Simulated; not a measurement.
# ZnB3: a trial structure relaxed, part 3 of 4

Where does this trial cell of ZnB3 go when cell and atoms are let free, and does the end survive a random kick?

DFT PBE, scalar-relativistic, plane waves, PAW.

## (7) Random kick, then relaxation

Atoms are moved at random (σ = 0.1 Å a coordinate) and the cell is strained at random (σ = 1.5 % a component).

File input.yaml:

```yaml
crystal:
  lattice:
    - [-3.2513172986, 0.0446571177, -0.0085612467]
    - [-0.0085612467, -0.0199138618, -3.2189693605]
    - [0.0893142354, -6.3077177869, -0.0398277235]
  atoms:
    - { symbol: Zn, position: [0.4942487346, 0.5137921732, 0.7459708209] }
    - { symbol: Zn, position: [0.4851169123, 0.4746980583, 0.2428554775] }
    - { symbol: B, position: [0.5251793383, 0.9924412413, 0.9920509129] }
    - { symbol: B, position: [0.4971119708, 0.9797537433, 0.5086273138] }
    - { symbol: B, position: [-0.0175597001, 0.9819576632, 0.7627292756] }
    - { symbol: B, position: [0.0326591997, 1.0395903077, 0.2610338507] }
    - { symbol: B, position: [-0.0291708715, 0.513972724, 0.4882787082] }
    - { symbol: B, position: [1.0124144158, 0.503794089, -0.0015463596] }
basis:
  ecutwfc: 420
kpoints:
  mp_grid: { grid: [6, 6, 4] }
hamiltonian:
  xc: pbe
scf:
  occupations: { method: gaussian, width: 0.2 }
  lower_state_search: "off"
output:
  forces: true
  stress: true
  eigenvalues: true
relax:
  adjacent_minimum: "off"
  f_tol: 0.025
  max_steps: 60
  cell: { stress_tol: 0.25 }
```

Started as:

```bash
$ dft run input.yaml --threads 1 --pin off --max-ram 2048MiB --backend cpu --events-out ev --progress --plain --runs-dir out
```

Standard output:

```text
Warning: RAYON_NUM_THREADS=1 ignored (pool sized by the plan → 1); use --threads N
Engine: dft, aarch64-unknown-linux-gnu
Pseudopotentials: kind: paw
Pseudopotential: Zn, paw, valence charge 12, recommended cutoff 420 eV (normal), Zn.paw
Pseudopotential: B, paw, valence charge 3, recommended cutoff 420 eV (normal), B.paw
Functional definition: PBE
  parameter kappa = 0.804
  parameter beta = 0.06672455060314922
  exchange = pbe_x(kappa = kappa, mu = beta*pi^2/3)
  correlation = pbe_c(beta = beta)
Crystal: 8 atoms, lattice volume = 66.000 Å³
Basis set: ecut = 420 eV, 1291 PW (Γ), exchange–correlation on 48×48×90 points (8 copies of the dense FFT grid, shifted against one another)
Bands: 29, of which v1, the nominal top of the filled ones, is band 21 counted from 1 (20 counted from 0)
Symmetry: 1 space group operations
Space group: P1 (ITA 1), of the structure as read, at distance tolerance 4.0e-5 Å
k-points: 76 of 144 (time reversal used)
Non-local potential: Zn, projectors of the file, l = 0: 2, l = 1: 2, l = 2: 3, l = 3: 1
Non-local potential: B, projectors of the file, l = 0: 2, l = 1: 2, l = 2: 1
PAW form: soft (Blöchl's): semilocal exchange-correlation on the pseudo side does not see the compensation charge
PAW one-centre angular grid: Zn, 590 points (default); XC on 64 Gauss nodes
PAW one-centre angular grid: B, 110 points (default); XC on 64 Gauss nodes
Initial density: superposition of atomic densities (neutral atoms: chi_scale 0, normalization atom), corrected by the library's trained network
Initial wavefunctions: pseudopotential atomic-orbital guess
Functional: x = pbe(κ = 0.804, μ = 0.2195149727645171), c = pbe(β = 0.06672455060314922)
SCF iter   1: F=—  HF=-7561.239289 eV  |F-HF|=—  |Δ(HF+E_count)|=         —  Δρ=5.61e-3  dr2=1.31e-2  ethr=1.77e-3  ⟨swp⟩=5.5  Hψ=10204  notcnv=0
preconditioner: auto → Kerker (q_TF=auto, 2.530 Å⁻¹)  [metal: Δε(μ)=0.019 eV  Ē_g=10.549 eV  σ=0.200 eV  W_gap=0.05  n_scr=16 (ndim 8)  ℏωp=29.6 eV  f_vac=0.000  D(μ)=2.80/eV (n_scr^D=22)]
SCF iter   2: F=—  HF=-7561.237328 eV  |F-HF|=—  |Δ(HF+E_count)|=   1.96e-3  Δρ=1.79e-3  dr2=2.31e-3  ethr=3.12e-5  ⟨swp⟩=2.1  Hψ=3785  notcnv=0
SCF iter   3: F=—  HF=-7561.236677 eV  |F-HF|=—  |Δ(HF+E_count)|=   6.51e-4  Δρ=1.57e-3  dr2=1.27e-3  ethr=5.50e-6  ⟨swp⟩=2.0  Hψ=3346  notcnv=0
SCF iter   4: F=—  HF=-7561.236383 eV  |F-HF|=—  |Δ(HF+E_count)|=   2.94e-4  Δρ=3.36e-4  dr2=4.82e-5  ethr=3.02e-6  ⟨swp⟩=2.6  Hψ=3839  notcnv=0
SCF iter   5: F=—  HF=-7561.236387 eV  |F-HF|=—  |Δ(HF+E_count)|=   3.47e-6  Δρ=9.43e-5  dr2=3.85e-6  ethr=1.15e-7  ⟨swp⟩=2.5  Hψ=3748  notcnv=0
SCF iter   6: F=—  HF=-7561.236386 eV  |F-HF|=—  |Δ(HF+E_count)|=   9.91e-7  Δρ=1.87e-5  dr2=1.00e-7  ethr=2.38e-10  ⟨swp⟩=6.6  Hψ=11378  notcnv=0
SCF iter   7: F=-7561.236386 eV  HF=-7561.236386 eV  |F-HF|=3.20e-8  |Δ(HF+E_count)|=   1.67e-7  Δρ=9.20e-6  dr2=3.17e-8  ethr=2.38e-10  ⟨swp⟩=4.1  Hψ=7251  notcnv=0
SCF 1 converged in 7 iterations: F = -7561.236386 eV  dr2 = 3.17e-8
relax step   1: F+E_penalty+E_count = -7561.23638573 eV  Δ(F+E_penalty+E_count) = +0.000e0 eV  max|allowed force component| = 1.179e0 eV/Å  Δτ_max = 0.0000 Å  P = +4.225 GPa  Ω = 66.000 Å³  (7 SCF iters, dr2 threshold 1.00e-7 eV, accepted)
Crystal: 8 atoms, lattice volume = 66.730 Å³
Basis set: ecut = 420 eV, 1313 PW (Γ), exchange–correlation on 48×48×90 points (8 copies of the dense FFT grid, shifted against one another)
Initial density: handed on by an earlier stage of this run
Initial wavefunctions: those handed on with the density
iter 1 solved again at ethr=4.20e-5 eV; its pass at ethr=3.10e-3 eV (dr2=1.76e-2 eV) is discarded
SCF iter   1: F=—  HF=-7561.606253 eV  |F-HF|=—  |Δ(HF+E_count)|=         —  Δρ=5.09e-3  dr2=1.75e-2  ethr=4.20e-5  ⟨swp⟩=1.0  Hψ=11840  notcnv=0
preconditioner: auto → Kerker (q_TF=auto, 2.526 Å⁻¹)  [metal: Δε(μ)=0.016 eV  Ē_g=10.461 eV  σ=0.200 eV  W_gap=0.04  n_scr=16 (ndim 8)  ℏωp=29.5 eV  f_vac=0.000  D(μ)=2.49/eV (n_scr^D=16)]
SCF iter   2: F=—  HF=-7561.603397 eV  |F-HF|=—  |Δ(HF+E_count)|=   2.86e-3  Δρ=2.94e-3  dr2=6.13e-3  ethr=4.17e-5  ⟨swp⟩=1.0  Hψ=2204  notcnv=0
SCF iter   3: F=—  HF=-7561.602499 eV  |F-HF|=—  |Δ(HF+E_count)|=   8.97e-4  Δρ=1.87e-3  dr2=1.39e-3  ethr=1.46e-5  ⟨swp⟩=2.0  Hψ=3598  notcnv=0
SCF iter   4: F=—  HF=-7561.601628 eV  |F-HF|=—  |Δ(HF+E_count)|=   8.71e-4  Δρ=3.51e-4  dr2=5.33e-5  ethr=3.30e-6  ⟨swp⟩=2.0  Hψ=3625  notcnv=0
SCF iter   5: F=—  HF=-7561.601634 eV  |F-HF|=—  |Δ(HF+E_count)|=   6.01e-6  Δρ=1.29e-4  dr2=6.57e-6  ethr=1.27e-7  ⟨swp⟩=2.3  Hψ=3781  notcnv=0
SCF iter   6: F=—  HF=-7561.601633 eV  |F-HF|=—  |Δ(HF+E_count)|=   1.20e-6  Δρ=5.75e-5  dr2=1.36e-6  ethr=1.56e-8  ⟨swp⟩=2.0  Hψ=3553  notcnv=0
SCF iter   7: F=-7561.601633 eV  HF=-7561.601633 eV  |F-HF|=2.83e-9  |Δ(HF+E_count)|=   5.74e-7  Δρ=2.01e-5  dr2=1.15e-7  ethr=1.90e-9  ⟨swp⟩=5.3  Hψ=9536  notcnv=0
SCF 2 converged in 7 iterations: F = -7561.601633 eV  dr2 = 1.15e-7
relax step   2: F+E_penalty+E_count = -7561.60163258 eV  Δ(F+E_penalty+E_count) = -3.652e-1 eV  max|allowed force component| = 1.438e0 eV/Å  Δτ_max = 0.0522 Å  P = +1.502 GPa  Ω = 66.730 Å³  energy of the carried Pulay correction = -1.391e-3 eV  (7 SCF iters, dr2 threshold 8.00e-7 eV, accepted)
Crystal: 8 atoms, lattice volume = 67.501 Å³
Basis set: ecut = 420 eV, 1329 PW (Γ), exchange–correlation on 48×48×90 points (8 copies of the dense FFT grid, shifted against one another)
iter 1 solved again at ethr=5.80e-4 eV; its pass at ethr=3.10e-3 eV (dr2=2.44e-1 eV) is discarded
SCF iter   1: F=—  HF=-7563.381553 eV  |F-HF|=—  |Δ(HF+E_count)|=         —  Δρ=1.72e-2  dr2=2.45e-1  ethr=5.80e-4  ⟨swp⟩=1.0  Hψ=14378  notcnv=0
preconditioner: auto → Kerker (q_TF=auto, 2.521 Å⁻¹)  [metal: Δε(μ)=0.019 eV  Ē_g=10.438 eV  σ=0.200 eV  W_gap=0.05  n_scr=16 (ndim 8)  ℏωp=29.3 eV  f_vac=0.000  D(μ)=2.18/eV (n_scr^D=16)]
SCF iter   2: F=—  HF=-7563.339237 eV  |F-HF|=—  |Δ(HF+E_count)|=   4.23e-2  Δρ=1.04e-2  dr2=8.72e-2  ethr=5.80e-4  ⟨swp⟩=1.0  Hψ=2204  notcnv=0
SCF iter   3: F=—  HF=-7563.321751 eV  |F-HF|=—  |Δ(HF+E_count)|=   1.75e-2  Δρ=5.26e-3  dr2=1.11e-2  ethr=2.08e-4  ⟨swp⟩=2.0  Hψ=3697  notcnv=0
SCF iter   4: F=—  HF=-7563.315496 eV  |F-HF|=—  |Δ(HF+E_count)|=   6.25e-3  Δρ=1.16e-3  dr2=6.73e-4  ethr=2.63e-5  ⟨swp⟩=2.0  Hψ=3777  notcnv=0
SCF iter   5: F=—  HF=-7563.315477 eV  |F-HF|=—  |Δ(HF+E_count)|=   1.91e-5  Δρ=3.35e-4  dr2=5.83e-5  ethr=1.60e-6  ⟨swp⟩=2.6  Hψ=4346  notcnv=0
SCF iter   6: F=—  HF=-7563.315478 eV  |F-HF|=—  |Δ(HF+E_count)|=   6.51e-7  Δρ=1.02e-4  dr2=5.11e-6  ethr=1.39e-7  ⟨swp⟩=2.6  Hψ=3678  notcnv=0
SCF iter   7: F=—  HF=-7563.315478 eV  |F-HF|=—  |Δ(HF+E_count)|=   4.12e-7  Δρ=7.16e-5  dr2=2.10e-6  ethr=1.90e-9  ⟨swp⟩=9.5  Hψ=13169  notcnv=0
SCF iter   8: F=-7563.315477 eV  HF=-7563.315477 eV  |F-HF|=2.40e-7  |Δ(HF+E_count)|=   7.31e-7  Δρ=2.72e-5  dr2=2.79e-7  ethr=1.90e-9  ⟨swp⟩=4.4  Hψ=10277  notcnv=0
SCF 3 converged in 8 iterations: F = -7563.315477 eV  dr2 = 2.79e-7
relax step   3: F+E_penalty+E_count = -7563.31547662 eV  Δ(F+E_penalty+E_count) = -1.714e0 eV  max|allowed force component| = 2.435e0 eV/Å  Δτ_max = 0.2000 Å  P = -0.287 GPa  Ω = 67.501 Å³  energy of the carried Pulay correction = -2.845e-3 eV  (8 SCF iters, dr2 threshold 8.00e-7 eV, accepted)
[... from here on, the SCF cycles and remarks between the steps are left out ...]
relax step   4: F+E_penalty+E_count = -7565.07191378 eV  Δ(F+E_penalty+E_count) = -1.756e0 eV  max|allowed force component| = 2.160e0 eV/Å  Δτ_max = 0.1970 Å  P = +2.519 GPa  Ω = 67.754 Å³  energy of the carried Pulay correction = -3.317e-3 eV  (8 SCF iters, dr2 threshold 8.00e-7 eV, accepted)
relax step   5: F+E_penalty+E_count = -7566.31462531 eV  Δ(F+E_penalty+E_count) = -1.243e0 eV  max|allowed force component| = 1.988e0 eV/Å  Δτ_max = 0.1901 Å  P = +5.825 GPa  Ω = 68.420 Å³  energy of the carried Pulay correction = -4.555e-3 eV  (8 SCF iters, dr2 threshold 8.00e-7 eV, accepted)
relax step   6: F+E_penalty+E_count = -7567.48249030 eV  Δ(F+E_penalty+E_count) = -1.168e0 eV  max|allowed force component| = 1.577e0 eV/Å  Δτ_max = 0.1956 Å  P = +4.765 GPa  Ω = 70.493 Å³  energy of the carried Pulay correction = -8.328e-3 eV  (9 SCF iters, dr2 threshold 8.00e-7 eV, accepted)
relax step   7: F+E_penalty+E_count = -7568.48586502 eV  Δ(F+E_penalty+E_count) = -1.003e0 eV  max|allowed force component| = 1.456e0 eV/Å  Δτ_max = 0.1951 Å  P = +3.881 GPa  Ω = 72.859 Å³  energy of the carried Pulay correction = -1.250e-2 eV  (9 SCF iters, dr2 threshold 8.00e-7 eV, accepted)
relax step   8: F+E_penalty+E_count = -7569.30129979 eV  Δ(F+E_penalty+E_count) = -8.154e-1 eV  max|allowed force component| = 1.576e0 eV/Å  Δτ_max = 0.1918 Å  P = -1.425 GPa  Ω = 75.001 Å³  energy of the carried Pulay correction = -1.615e-2 eV  (8 SCF iters, dr2 threshold 8.00e-7 eV, accepted)
relax step   9: F+E_penalty+E_count = -7570.13772389 eV  Δ(F+E_penalty+E_count) = -8.364e-1 eV  max|allowed force component| = 1.943e0 eV/Å  Δτ_max = 0.1952 Å  P = -2.973 GPa  Ω = 74.922 Å³  energy of the carried Pulay correction = -1.602e-2 eV  (9 SCF iters, dr2 threshold 8.00e-7 eV, accepted)
relax step  10: F+E_penalty+E_count = -7570.64712817 eV  Δ(F+E_penalty+E_count) = -5.094e-1 eV  max|allowed force component| = 2.017e0 eV/Å  Δτ_max = 0.1959 Å  P = -1.625 GPa  Ω = 74.201 Å³  energy of the carried Pulay correction = -1.480e-2 eV  (8 SCF iters, dr2 threshold 8.00e-7 eV, accepted)
relax step  11: F+E_penalty+E_count = -7571.01456281 eV  Δ(F+E_penalty+E_count) = -3.674e-1 eV  max|allowed force component| = 2.258e-1 eV/Å  Δτ_max = 0.2000 Å  P = -0.019 GPa  Ω = 72.609 Å³  energy of the carried Pulay correction = -1.206e-2 eV  (8 SCF iters, dr2 threshold 8.00e-7 eV, accepted)
relax step  12: F+E_penalty+E_count = -7571.03431047 eV  Δ(F+E_penalty+E_count) = -1.975e-2 eV  max|allowed force component| = 1.804e-1 eV/Å  Δτ_max = 0.0640 Å  P = -0.470 GPa  Ω = 72.509 Å³  energy of the carried Pulay correction = -1.189e-2 eV  (8 SCF iters, dr2 threshold 8.00e-7 eV, accepted)
relax step  13: F+E_penalty+E_count = -7571.04997799 eV  Δ(F+E_penalty+E_count) = -1.567e-2 eV  max|allowed force component| = 1.157e-1 eV/Å  Δτ_max = 0.1085 Å  P = -0.116 GPa  Ω = 72.149 Å³  energy of the carried Pulay correction = -1.126e-2 eV  (9 SCF iters, dr2 threshold 8.00e-7 eV, accepted)
relax step  14: F+E_penalty+E_count = -7571.06693873 eV  Δ(F+E_penalty+E_count) = -1.696e-2 eV  max|allowed force component| = 2.897e-2 eV/Å  Δτ_max = 0.0109 Å  P = +0.108 GPa  Ω = 71.903 Å³  energy of the carried Pulay correction = -1.083e-2 eV  (6 SCF iters, dr2 threshold 8.00e-7 eV, accepted)
relax step  15: F+E_penalty+E_count = -7571.06724703 eV  Δ(F+E_penalty+E_count) = -3.083e-4 eV  max|allowed force component| = 4.424e-3 eV/Å  Δτ_max = 0.0096 Å  P = -0.008 GPa  Ω = 71.974 Å³  energy of the carried Pulay correction = -1.095e-2 eV  (5 SCF iters, dr2 threshold 2.12e-7 eV, accepted)
relax step  16: F+E_penalty+E_count = -7571.10061123 eV  Δ(F+E_penalty+E_count) = -3.336e-2 eV  max|allowed force component| = 1.608e-3 eV/Å  Δτ_max = 0.0000 Å  P = +0.450 GPa  Ω = 71.974 Å³  stress off target by 7.85e-1 GPa  SCF on the basis re-selected at this cell (its energy is not comparable with the rows above)  (6 SCF iters)
relax step  17: F+E_penalty+E_count = -7571.10129757 eV  Δ(F+E_penalty+E_count) = -6.863e-4 eV  max|allowed force component| = 3.132e-2 eV/Å  Δτ_max = 0.0018 Å  P = -0.026 GPa  Ω = 72.235 Å³  energy of the carried Pulay correction = -5.214e-4 eV  (5 SCF iters, dr2 threshold 8.00e-7 eV, accepted)
relax step  18: F+E_penalty+E_count = -7571.10011162 eV  Δ(F+E_penalty+E_count) = +1.186e-3 eV  max|allowed force component| = 5.512e-2 eV/Å  Δτ_max = 0.0020 Å  P = -0.112 GPa  Ω = 72.389 Å³  energy of the carried Pulay correction = -7.555e-4 eV  (5 SCF iters, dr2 threshold 6.13e-8 eV, rejected (line search))
relax step  19: F+E_penalty+E_count = -7571.10138530 eV  Δ(F+E_penalty+E_count) = -8.774e-5 eV  max|allowed force component| = 3.047e-3 eV/Å  Δτ_max = 0.0010 Å  P = -0.000 GPa  Ω = 72.246 Å³  energy of the carried Pulay correction = -5.295e-4 eV  (6 SCF iters, accepted)
iter 1 solved again at ethr=6.59e-8 eV; its pass at ethr=3.10e-3 eV (dr2=2.77e-5 eV) is discarded
SCF iter   1: F=—  HF=-7571.101858 eV  |F-HF|=—  |Δ(HF+E_count)|=         —  Δρ=1.87e-4  dr2=5.96e-7  ethr=6.59e-8  ⟨swp⟩=3.4  Hψ=16158  notcnv=0
preconditioner: auto → Kerker (q_TF=auto, 2.492 Å⁻¹)  [metal: Δε(μ)=0.099 eV  Ē_g=11.191 eV  σ=0.200 eV  W_gap=0.26  n_scr=16 (ndim 8)  ℏωp=28.3 eV  f_vac=0.000  D(μ)=0.90/eV (n_scr^D=2)]
SCF iter   2: F=—  HF=-7571.101956 eV  |F-HF|=—  |Δ(HF+E_count)|=   9.83e-5  Δρ=9.57e-5  dr2=1.90e-7  ethr=1.42e-9  ⟨swp⟩=2.4  Hψ=3671  notcnv=0
SCF iter   3: F=—  HF=-7571.101986 eV  |F-HF|=—  |Δ(HF+E_count)|=   2.93e-5  Δρ=1.34e-5  dr2=3.42e-8  ethr=4.52e-10  ⟨swp⟩=2.1  Hψ=3488  notcnv=0
SCF iter   4: F=-7571.101986 eV  HF=-7571.101986 eV  |F-HF|=3.35e-9  |Δ(HF+E_count)|=   2.28e-7  Δρ=1.35e-6  dr2=3.73e-10  ethr=4.76e-12  ⟨swp⟩=4.4  Hψ=10958  notcnv=0
SCF 20 converged in 4 iterations: F = -7571.101986 eV  dr2 = 3.73e-10
relax step  20: F+E_penalty+E_count = -7571.10198579 eV  Δ(F+E_penalty+E_count) = -6.005e-4 eV  max|allowed force component| = 3.118e-3 eV/Å  Δτ_max = 0.0000 Å  P = +0.002 GPa  Ω = 72.246 Å³  stress off target by 5.44e-2 GPa  SCF on the basis re-selected at this cell (its energy is not comparable with the rows above)  (4 SCF iters)
basis re-selected at this cell: Δ(F+E_penalty+E_count) = -6.005e-4 eV, ΔP = +0.002 GPa vs the last step (what re-selecting the basis moved, of the pressure what is left beyond the Pulay correction that the steps carried, after the strain that the cell walked since its last selection, with what the two solves' SCF thresholds leave and, on support functions, any second-order correction that the steps lacked; it is no measure of the basis error at this ecutwfc). This SCF's stress stands 5.44e-2 GPa from its target on what of the cell is left free (relax.cell.stress_tol is 2.50e-1 GPa) and its largest allowed force component is 3.12e-3 eV/Å (relax.f_tol is 2.50e-2 eV/Å): within both
SCF converged after 4 iterations
Free energy (F): -7571.101986 eV
Harris-Foulkes:  -7571.101986 eV  (|F-HF|=3.35e-9)
Internal energy: -7571.084000 eV  (E = F + TS)
E sigma→0 (E₀):  -7571.092993 eV
Entropy (-TS):   -0.017986 eV (-2.248 meV/atom)
Fermi energy:    10.806358 eV
--- Per-component energies (eV) ---
  E_band       = 155.866426
  E_kinetic    = 556.143560
  E_local      = -3526.988475  (includes V_loc(G=0)·N_el)
  E_nonlocal   = 1295.636601
  E_hartree    = 1486.274542
  E_xc         = -467.508862
  E_vxc        = -333.416401  (∫ρ·V_xc dr)
  E_paw        = -4126.392114  (= ΣΔE_a)
  E_vpaw       = -808.056310  (= ΣTr[D̂ρ^β])
  E_aug_tail   = -0.000745  (compensation charges beyond the density's cutoff)
  E_ewald      = -2788.248507
  E_smearing   = -0.017986  (= −TS)
  E_closure    = -0.000000  (closes the sum)
  Σ components = -7571.101986   (vs F -7571.101986, Δ=0.00e0)
--- Forces (eV/Å), atoms counted from 1 ---
  atom   1  Zn    -0.00002886    -0.00013238     0.00009896
  atom   2  Zn     0.00000794     0.00002939    -0.00015940
  atom   3  B     -0.00311816     0.00049318     0.00003514
  atom   4  B     -0.00278738     0.00051528     0.00011367
  atom   5  B      0.00289114    -0.00045996    -0.00006088
  atom   6  B      0.00287024    -0.00054515    -0.00009262
  atom   7  B     -0.00008330    -0.00004198     0.00007496
  atom   8  B      0.00024836     0.00014145    -0.00000985
  max |Σ_I F_I| component: 1.75e-7 eV/Å
--- Stress (GPa, compression-positive) ---
       -0.021776       0.032378       0.016841
        0.032378       0.000644      -0.023981
        0.016841      -0.023981       0.027020
  P = ⅓ Tr σ = 0.0020 GPa (0.020 kbar)
--- Band table (eV; the first three rows and the last of 76) ---
  k-point 0: bands = ["-4.0754", "-2.9502", "1.3193", "2.3733", "2.7111", "2.8240", "2.8667", "2.9761", "3.1475", "3.3064", "3.3324", "3.3498", "3.3520", "4.7131", "4.8735", "5.8071", "6.2654", "6.5418", "6.9586", "8.4048", "11.3112", "12.2936", "14.6184", "15.3048", "15.3737", "16.5478", "16.8578", "16.9531", "16.9688"]
  k-point 1: bands = ["-3.9513", "-3.1761", "1.7698", "2.4335", "2.7647", "2.7893", "2.8586", "2.9977", "3.0709", "3.2509", "3.3138", "3.3337", "3.3468", "4.4796", "4.8323", "5.4250", "6.3555", "6.7669", "6.8553", "8.0405", "12.2861", "12.8591", "14.7642", "15.1958", "15.3422", "15.6539", "16.5713", "16.9549", "16.9638"]
  k-point 2: bands = ["-3.6098", "-3.6096", "2.5040", "2.5040", "2.7492", "2.7493", "2.9063", "2.9064", "3.1099", "3.1099", "3.3397", "3.3398", "3.5216", "3.5217", "5.0825", "5.0826", "6.6056", "6.6057", "7.3454", "7.3457", "14.0765", "14.0767", "14.1540", "14.1542", "15.2513", "15.2514", "16.4203", "16.4209", "16.9589"]
  k-point 75: bands = ["0.0581", "0.0582", "1.5960", "1.5962", "1.6019", "1.6020", "2.4573", "2.4575", "3.1131", "3.1132", "3.4303", "3.4303", "3.8487", "3.8488", "4.0339", "4.0340", "4.4634", "4.4636", "9.7078", "9.7081", "10.0569", "10.0573", "10.9361", "10.9364", "12.6495", "12.6498", "18.5301", "18.5304", "19.3874"]
--- Relaxed structure (18 steps of the walk, 17 accepted, 2 SCFs on fresh bases) ---
  F+E_penalty+E_count = -7571.10198579 eV   max|allowed force component| = 3.118e-3 eV/Å   (the final SCF, on the basis selected at the relaxed cell)
  cell:  # Å, volume = 72.2458 Å³
    - [-3.5004688163284032, 0.004888130098771358, 0.0001269785144430366]
    - [2.6012005353138676e-5, 0.09809063641436447, -2.93957465270974]
    - [0.008592320346307034, -7.0277066981390055, 0.19929496352986192]
  atoms:
    - { symbol: Zn, position: [0.3749972245875047, 0.5000335144577077, 0.6874960077373748] }
    - { symbol: Zn, position: [0.3750014833891912, 0.4999595568518213, 0.18750155996338747] }
    - { symbol: B, position: [0.6196812706991107, 0.9999685176401966, 0.9374910150434541] }
    - { symbol: B, position: [0.6196831276489732, 1.0000385364700237, 0.43748872813329387] }
    - { symbol: B, position: [0.13031698504536823, 0.9999653705498206, 0.9375114879542177] }
    - { symbol: B, position: [0.130317615939372, 1.0000314813213262, 0.4375069455685328] }
    - { symbol: B, position: [-0.12500105184712731, 0.5000351729122104, 0.437495811131395] }
    - { symbol: B, position: [0.8750033444376074, 0.4999678497968928, -0.06249155553165572] }
```

Wall time 5.1 min (1 thread of Arm Neoverse V2, shared host); peak memory 0.4 GiB.

Relaxation path:

| step | energy from step 1 (eV/cell) | largest force component (eV/Å) | pressure (GPa) | volume (Å³) |
| --- | --- | --- | --- | --- |
| 1 | 0.0000 | 1.1787 | 4.22 | 66.00 |
| 2 | -0.3652 | 1.4380 | 1.50 | 66.73 |
| 3 | -2.0791 | 2.4351 | -0.29 | 67.50 |
| 4 | -3.8355 | 2.1595 | 2.52 | 67.75 |
| 5 | -5.0782 | 1.9878 | 5.82 | 68.42 |
| 6 | -6.2461 | 1.5770 | 4.76 | 70.49 |
| 7 | -7.2495 | 1.4560 | 3.88 | 72.86 |
| 8 | -8.0649 | 1.5759 | -1.43 | 75.00 |
| 9 | -8.9013 | 1.9427 | -2.97 | 74.92 |
| 10 | -9.4107 | 2.0169 | -1.63 | 74.20 |
| 11 | -9.7782 | 0.2258 | -0.02 | 72.61 |
| 12 | -9.7979 | 0.1804 | -0.47 | 72.51 |
| 13 | -9.8136 | 0.1157 | -0.12 | 72.15 |
| 14 | -9.8306 | 0.0290 | 0.11 | 71.90 |
| 15 | -9.8309 | 0.0044 | -0.01 | 71.97 |
| 16 | -9.8642 | 0.0016 | 0.45 | 71.97 |
| 17 | -9.8649 | 0.0313 | -0.03 | 72.24 |
| 18 | -9.8637 | 0.0551 | -0.11 | 72.39 |
| 19 | -9.8650 | 0.0030 | 0.00 | 72.25 |
| 20 | -9.8656 | 0.0031 | 0.00 | 72.25 |

Step 1 is the start. Steps 16, 20 each repeat the geometry before them on a plane-wave basis chosen anew, so the energy can jump there without any move. Step 18 was tried and not accepted.

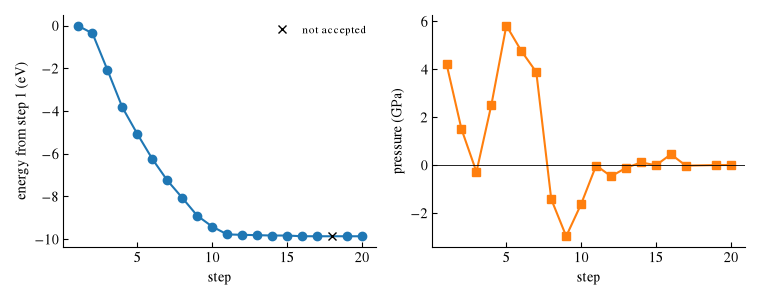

Energy and pressure along the relaxation.

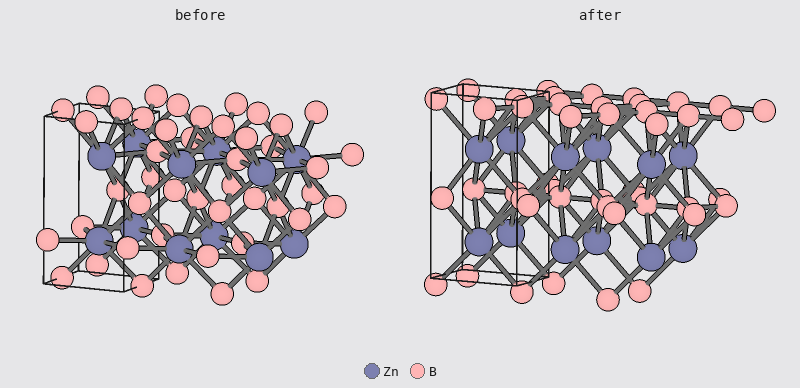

Before and after, at one scale.

|  | before | after | change |
| --- | --- | --- | --- |
| a (Å) | 3.252 | 3.500 | +7.7 % |
| b (Å) | 3.219 | 2.941 | -8.6 % |
| c (Å) | 6.308 | 7.031 | +11.4 % |
| α (°) | 89.29 | 93.54 | +4.8 % |
| β (°) | 91.60 | 90.15 | -1.6 % |
| γ (°) | 89.70 | 90.00 | +0.3 % |
| volume (Å³/atom) | 8.25 | 9.03 | +9.5 % |
| shortest distance (Å) | 2.041 | 1.713 | -16.1 % |
| space group (0.01 Å) | P1 | P-1 | changed |

Change from the reference: -1234.6 meV/atom, +8.4 % in volume. At a tolerance of 0.1 Å, which suits this loose relaxation, its space group is P2/m. The end is relaxed again on a finer mesh, to see whether the gain is real. In a metal a coarse mesh leaves noise of tens of meV/atom between unlike cells.

[end of part 3 of 4]
